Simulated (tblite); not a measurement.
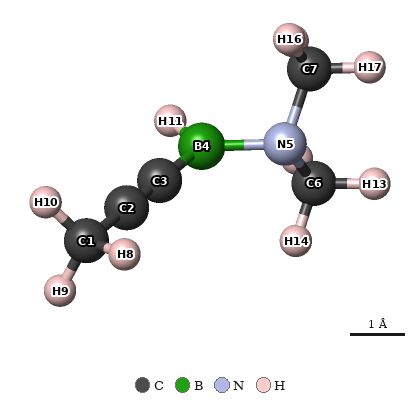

*The input geometry (ball-and-stick view, seen at a tilt; atoms are numbered from 1 in the order of the input).*

Bond lengths as drawn: B–C 1.54 Å, B–H 1.18 Å, B–N 1.55 Å, C–C 1.19 to 1.48 Å, C–H 1.10 to 1.12 Å and C–N 1.46 to 1.47 Å.

## Run report: C5H10BN, geometry relaxation

- system: C5H10BN
- method: GFN2-xTB geometry optimisation, gas phase (tblite 0.8.0)

It belongs to a series of runs on one base structure; here: H on B replaced by propynyl.

The input:
```
{"job": {"kind": "relax", "xc": "GFN2-xTB", "basis": "xTB"}, "charge": 0, "multiplicity": 1}
C      3.864700    -0.245200    -0.197400
C      2.399700    -0.223800    -0.388000
C      1.217900    -0.220200    -0.524400
B     -0.313500    -0.193800    -0.724900
N     -1.224800     0.194000     0.461600
C     -2.014200     1.381800     0.086100
C     -2.118100    -0.918500     0.781300
H      4.102500    -0.077500     0.879000
H      4.317700     0.563600    -0.801600
H      4.256200    -1.223500    -0.519100
H     -0.778300    -0.497800    -1.765900
H     -2.667600     1.184400    -0.790000
H     -2.651900     1.694500     0.954500
H     -1.330200     2.236200    -0.142700
H     -2.780100    -1.181100    -0.071300
H     -1.529700    -1.813700     1.096800
H     -2.757100    -0.647500     1.656000
```

The first line tells a small driver script what to run in tblite; the rest is the geometry in Å.

Launch command:
```bash
OMP_NUM_THREADS=1 python <driver script> task.json out
```

Output:
```
step      E/eV     max force
  0    -540.98763    3.290
  1    -540.90302    6.492
  2    -541.13635    0.901
  3    -541.16257    0.494
  4    -541.18014    0.583
  5    -541.18931    0.262
  6    -541.19600    0.161
  7    -541.20240    0.277
  8    -541.20617    0.212
  9    -541.20822    0.142
 10    -541.20939    0.105
 11    -541.21042    0.102
 12    -541.21148    0.102
 13    -541.21265    0.098
 14    -541.21381    0.094
 15    -541.21486    0.081
 16    -541.21577    0.085
 17    -541.21648    0.084
 18    -541.21693    0.077
 19    -541.21722    0.055
 20    -541.21745    0.045
 21    -541.21767    0.040
 22    -541.21786    0.038
 23    -541.21802    0.042
 24    -541.21815    0.037
 25    -541.21825    0.022
 26    -541.21831    0.019
 27    -541.21836    0.019
 28    -541.21842    0.017
 29    -541.21848    0.020
 30    -541.21856    0.023
 31    -541.21864    0.029
 32    -541.21878    0.036
 33    -541.21900    0.041
 34    -541.21938    0.048
 35    -541.21989    0.058
 36    -541.22042    0.055
 37    -541.22080    0.037
 38    -541.22102    0.037
 39    -541.22120    0.025
 40    -541.22131    0.020
 41    -541.22139    0.019
 42    -541.22145    0.021
 43    -541.22149    0.018
 44    -541.22156    0.020
 45    -541.22167    0.022
 46    -541.22180    0.022
 47    -541.22189    0.022
 48    -541.22193    0.017
 49    -541.22195    0.016
 50    -541.22198    0.017
 51    -541.22204    0.023
 52    -541.22214    0.027
 53    -541.22230    0.034
 54    -541.22259    0.054
 55    -541.22325    0.107
 56    -541.22438    0.192
 57    -541.22617    0.487
 58    -541.23609    0.487
 59    -541.28351    0.534
 60    -541.30890    1.156
 61    -541.37531    0.714
 62    -541.43756    0.617
 63    -541.47226    1.377
 64    -541.55901    0.972
 65    -541.46821    2.261
 66    -541.64918    0.606
 67    -541.67752    0.614
 68    -541.71770    0.527
 69    -541.75943    0.389
 70    -541.77291    0.378
 71    -541.78893    0.264
 72    -541.80366    0.389
 73    -541.81336    0.241
 74    -541.82144    0.231
 75    -541.83677    0.240
 76    -541.85299    0.287
 77    -541.87163    0.312
 78    -541.88944    0.337
 79    -541.91134    0.311
 80    -541.93643    0.485
 81    -541.96244    0.571
 82    -541.98856    0.364
 83    -542.01151    0.387
 84    -542.03431    0.402
 85    -542.05749    0.435
 86    -542.08667    0.401
 87    -542.11707    0.518
 88    -542.15408    0.697
 89    -542.18528    0.826
 90    -542.23374    0.407
 91    -542.26078    0.355
 92    -542.28664    0.406
 93    -542.30614    0.414
 94    -542.31839    0.374
 95    -542.32763    0.328
 96    -542.33516    0.220
 97    -542.34316    0.188
 98    -542.34945    0.254
 99    -542.35693    0.213
100    -542.36412    0.211
101    -542.37046    0.181
102    -542.37494    0.246
103    -542.37893    0.223
104    -542.38206    0.155
105    -542.38388    0.097
106    -542.38521    0.090
107    -542.38618    0.088
108    -542.38702    0.062
109    -542.38776    0.065
110    -542.38832    0.069
111    -542.38882    0.065
112    -542.38933    0.065
113    -542.39003    0.065
114    -542.39104    0.067
115    -542.39231    0.076
116    -542.39357    0.087
117    -542.39472    0.092
118    -542.39584    0.090
119    -542.39744    0.098
120    -542.39907    0.105
121    -542.40067    0.120
122    -542.40196    0.106
123    -542.40265    0.121
124    -542.40376    0.082
125    -542.40456    0.075
126    -542.40515    0.061
127    -542.40565    0.089
128    -542.40636    0.095
129    -542.40712    0.090
130    -542.40759    0.050
131    -542.40774    0.042
132    -542.40792    0.020
133    -542.40801    0.017
134    -542.40812    0.017
135    -542.40819    0.023
136    -542.40826    0.031
137    -542.40830    0.027
138    -542.40837    0.021
139    -542.40847    0.023
140    -542.40858    0.031
141    -542.40870    0.048
142    -542.40885    0.051
143    -542.40903    0.048
144    -542.40922    0.031
145    -542.40933    0.020
146    -542.40937    0.013
147    -542.40938    0.008
```

Trajectory as extended XYZ (Å, eV, eV/Å), 6 of the 148 frames kept, from step=0 to step=147:
```
17
Properties=species:S:1:pos:R:3:forces:R:3 step=0 energy=-540.98763
C     3.8647   -0.2452   -0.1974   -0.6490   0.1810   0.1820
C     2.3997   -0.2238   -0.3880    3.0690  -0.0440   0.4180
C     1.2179   -0.2202   -0.5244   -3.2690   0.1020  -0.3600
B    -0.3135   -0.1938   -0.7249    0.5530   0.2040   1.1900
N    -1.2248    0.1940    0.4616    0.1420  -0.1050  -1.2930
C    -2.0142    1.3818    0.0861    0.2130   0.2460   0.5050
C    -2.1181   -0.9185    0.7813    0.0170  -0.1560   0.5970
H     4.1025   -0.0775    0.8790   -0.1390  -0.1370  -0.7750
H     4.3177    0.5636   -0.8016   -0.1890  -0.4640   0.3020
H     4.2562   -1.2235   -0.5191   -0.0980   0.4360   0.1250
H    -0.7783   -0.4978   -1.7659   -0.0040   0.0580   0.0860
H    -2.6676    1.1844   -0.7900    0.1600   0.1920   0.2820
H    -2.6519    1.6945    0.9545    0.4570  -0.3400  -0.6520
H    -1.3302    2.2362   -0.1427   -0.4710  -0.7470   0.1010
H    -2.7801   -1.1811   -0.0713    0.1680  -0.0690   0.3130
H    -1.5297   -1.8137    1.0968   -0.3230   0.6670  -0.4250
H    -2.7571   -0.6475    1.6560    0.3610  -0.0230  -0.5930
17
Properties=species:S:1:pos:R:3:forces:R:3 step=29 energy=-541.21848
C     3.8131   -0.2387   -0.1834   -0.0090   0.0010   0.0020
C     2.3769   -0.2143   -0.3340   -0.0080  -0.0020  -0.0060
C     1.1750   -0.1970   -0.4716   -0.0030  -0.0010  -0.0120
B    -0.3060   -0.1997   -0.7141    0.0110  -0.0100  -0.0130
N    -1.2438    0.1714    0.3652    0.0180  -0.0040  -0.0050
C    -1.9971    1.3748    0.0781    0.0030   0.0010   0.0070
C    -2.1056   -0.9194    0.7723    0.0010   0.0020   0.0090
H     4.0981   -0.0810    0.8566   -0.0170   0.0020   0.0040
H     4.2566    0.5466   -0.7962   -0.0030   0.0020   0.0040
H     4.2016   -1.2006   -0.5191    0.0010   0.0010   0.0040
H    -0.7143   -0.5066   -1.7843    0.0100   0.0020   0.0060
H    -2.6899    1.2639   -0.7734   -0.0060  -0.0060  -0.0060
H    -2.5805    1.6495    0.9596   -0.0030   0.0070   0.0170
H    -1.3038    2.1845   -0.1457    0.0040   0.0030  -0.0090
H    -2.8077   -1.2400   -0.0163    0.0010   0.0030  -0.0060
H    -1.4910   -1.7732    1.0545    0.0020  -0.0060  -0.0110
H    -2.6885   -0.6081    1.6420   -0.0030   0.0060   0.0170
17
Properties=species:S:1:pos:R:3:forces:R:3 step=59 energy=-541.28351
C     3.7126   -0.1592   -0.1239   -0.1440  -0.0040   0.1060
C     2.3066   -0.0441   -0.4016   -0.0430  -0.0270  -0.1440
C     1.1305   -0.0746   -0.6682   -0.4940   0.1750  -0.1020
B    -0.3497   -0.3215   -0.8049    0.1840   0.1150  -0.3070
N    -1.2353    0.1258    0.2633   -0.2720  -0.0400  -0.2560
C    -1.8774    1.4203    0.1138    0.0010  -0.1700   0.1360
C    -2.0882   -0.9482    0.7257   -0.2870  -0.1280   0.0290
H     3.8704   -0.0396    0.9403    0.1710   0.0460   0.2490
H     4.2860    0.5831   -0.6619    0.1080   0.1650  -0.1390
H     4.0192   -1.1512   -0.4270    0.2840  -0.2310  -0.0670
H    -0.7585   -0.9405   -1.7483    0.1370  -0.1040   0.4490
H    -2.7285    1.4001   -0.6057    0.3400  -0.0680   0.1970
H    -2.2737    1.7898    1.0716    0.1840  -0.1580  -0.1230
H    -1.1192    2.1083   -0.2608   -0.1410   0.0860   0.0640
H    -2.9219   -1.1813    0.0324    0.0930   0.1090   0.1840
H    -1.4768   -1.8549    0.8293   -0.1870   0.2420   0.0190
H    -2.5029   -0.7002    1.7159    0.0680  -0.0080  -0.2950
17
Properties=species:S:1:pos:R:3:forces:R:3 step=88 energy=-542.15408
C     3.7434    0.1610   -0.3087    0.1330   0.0230  -0.0330
C     2.3068    0.1066   -0.4248   -0.1720  -0.1110  -0.1840
C     1.1207   -0.1024   -0.5060   -0.0500  -0.1710   0.0580
B    -0.2205   -0.8014   -0.4112   -0.1080   0.0510   0.0720
N    -1.3603   -0.1923    0.0874    0.0770   0.6270  -0.2940
C    -1.5139    1.2382    0.2460   -0.0970   0.2680   0.0370
C    -2.6126   -0.8283    0.4067    0.1680  -0.2850   0.0410
H     3.9901    0.2958    0.7388    0.1870   0.0600   0.1850
H     4.2146    0.9520   -0.8904   -0.1620   0.0820  -0.0300
H     4.1371   -0.7985   -0.6455    0.1210  -0.0090   0.0040
H    -0.2309   -1.9451   -0.6840   -0.0830  -0.0510   0.0750
H    -2.3967    1.5350   -0.3308    0.0660   0.2460  -0.0500
H    -1.7045    1.5052    1.2882   -0.0660  -0.0910   0.1940
H    -0.6605    1.8429   -0.0672    0.0420  -0.4510  -0.1790
H    -3.4051   -0.6415   -0.3268    0.1440   0.1050  -0.1820
H    -2.4502   -1.9047    0.4621   -0.1570   0.0780   0.1910
H    -2.9646   -0.4104    1.3563   -0.0430  -0.3700   0.0960
17
Properties=species:S:1:pos:R:3:forces:R:3 step=118 energy=-542.39584
C     3.6342    0.3381   -0.3834    0.0000   0.0100  -0.0020
C     2.2663   -0.1192   -0.2530   -0.0200   0.0040  -0.0070
C     1.1354   -0.5298   -0.1673    0.0160   0.0620  -0.0080
B    -0.2701   -1.0874   -0.0816   -0.0050  -0.0110  -0.0080
N    -1.3614   -0.2536    0.1026    0.0190  -0.0200   0.0040
C    -1.2637    1.1763    0.2804   -0.0370   0.0080   0.0250
C    -2.7202   -0.7299    0.2126    0.0870   0.0090   0.0030
H     4.0400    0.6213    0.5886   -0.0220  -0.0630   0.0180
H     3.6882    1.2085   -1.0379   -0.0360  -0.0070  -0.0420
H     4.2387   -0.4639   -0.8075    0.0810   0.0340   0.0190
H    -0.4405   -2.2448   -0.1791   -0.0130  -0.0400  -0.0120
H    -2.0097    1.6917   -0.3325    0.0160  -0.0050  -0.0310
H    -1.4450    1.4444    1.3273   -0.0090   0.0360   0.0070
H    -0.2713    1.5207   -0.0031   -0.0090  -0.0450   0.0270
H    -3.3524   -0.2518   -0.5441   -0.0230  -0.0180   0.0400
H    -2.7450   -1.8070    0.0650   -0.0240   0.0270   0.0000
H    -3.1306   -0.5014    1.2030   -0.0200   0.0200  -0.0320
17
Properties=species:S:1:pos:R:3:forces:R:3 step=147 energy=-542.40938
C     3.6150    0.3549   -0.3994   -0.0010  -0.0010   0.0020
C     2.2592   -0.1444   -0.2955    0.0020  -0.0080  -0.0020
C     1.1300   -0.5586   -0.2071    0.0000   0.0050   0.0000
B    -0.2765   -1.1142   -0.1011   -0.0010   0.0000   0.0040
N    -1.3500   -0.2692    0.1327    0.0010  -0.0010  -0.0010
C    -1.2363    1.1615    0.2894   -0.0010  -0.0020  -0.0020
C    -2.7162   -0.7180    0.2439   -0.0010   0.0020  -0.0040
H     3.9847    0.6318    0.5887    0.0020   0.0050   0.0000
H     3.6433    1.2350   -1.0434    0.0050  -0.0040   0.0020
H     4.2697   -0.4108   -0.8168   -0.0050   0.0040  -0.0030
H    -0.4649   -2.2686   -0.2155    0.0010   0.0000  -0.0010
H    -1.8223    1.6814   -0.4764   -0.0030  -0.0010  -0.0010
H    -1.6108    1.4725    1.2708   -0.0010   0.0020   0.0020
H    -0.1941    1.4571    0.1985    0.0000  -0.0040   0.0000
H    -3.3386   -0.2573   -0.5316    0.0010   0.0010   0.0010
H    -2.7642   -1.7983    0.1345   -0.0020   0.0030   0.0010
H    -3.1351   -0.4429    1.2184    0.0040  -0.0020   0.0010
```

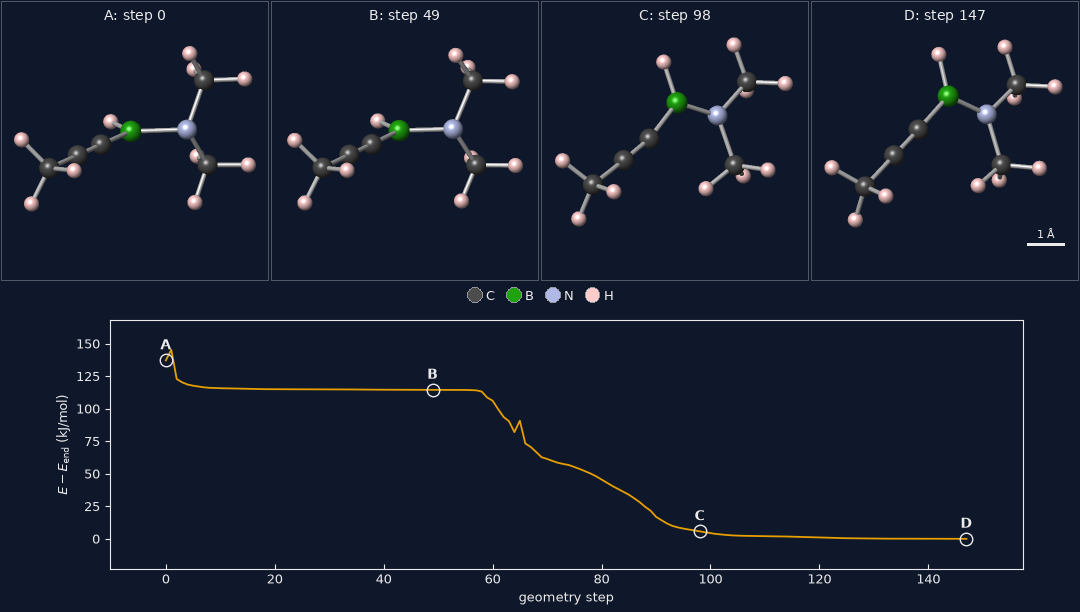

*Frames of the relaxation (ball-and-stick view, seen at a tilt) above the curves, on which the letters mark them (steps are counted from 0).*

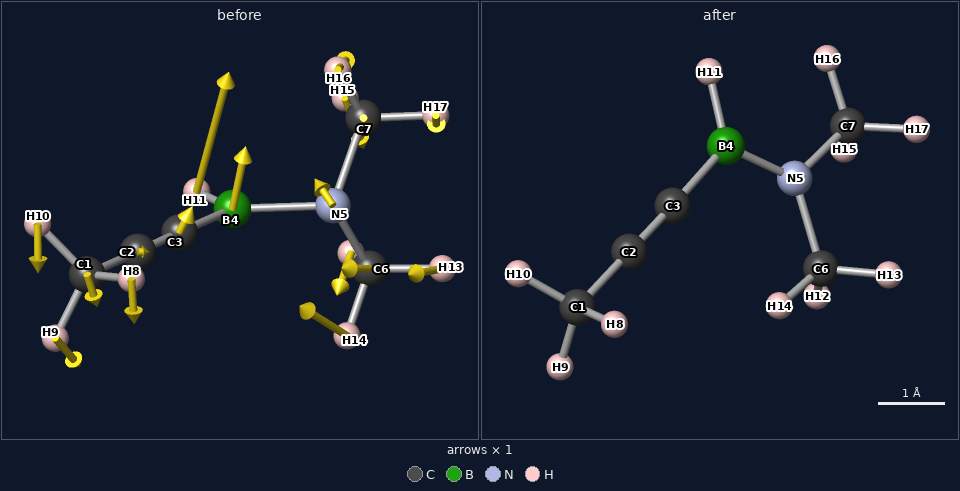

*Before (left) and after (right) the relaxation, at one scale (ball-and-stick view, seen at a tilt). The yellow arrows give the displacements, at true length.*

The energy falls by 137.2 kJ/mol in 147 geometry steps. Largest force component: 3.3 eV/Å at the start, 0.008 eV/Å at the end. The atom that moves furthest after the best rigid fit is H11 (2.44 Å). Largest moves by element: H 2.44 Å, B 1.14 Å, C 0.82 Å, N 0.57 Å. Among the contacts that change: B4–N5 1.546 → 1.386 Å, N5–C6 1.475 → 1.444 Å, C1–C2 1.478 → 1.449 Å, C3–B4 1.545 → 1.516 Å. Among the angles that change: B4–N5–C6 108.8° → 124.2°, B4–N5–C7 109.7° → 123.8°, H16–C7–H17 105.9° → 108.8°. (Atoms are counted from 1 in the order of the input.)

Results in brief:

| quantity | value |
| --- | --- |
| outcome | converged |
| total energy | −542.4094 eV |
| hardware | 1 CPU thread, shared host |
| wall time | 1.9 s |
| peak memory | 0.18 GiB |

Hardware: one thread of Intel Xeon at 2.7 GHz. The machine was shared with other jobs.
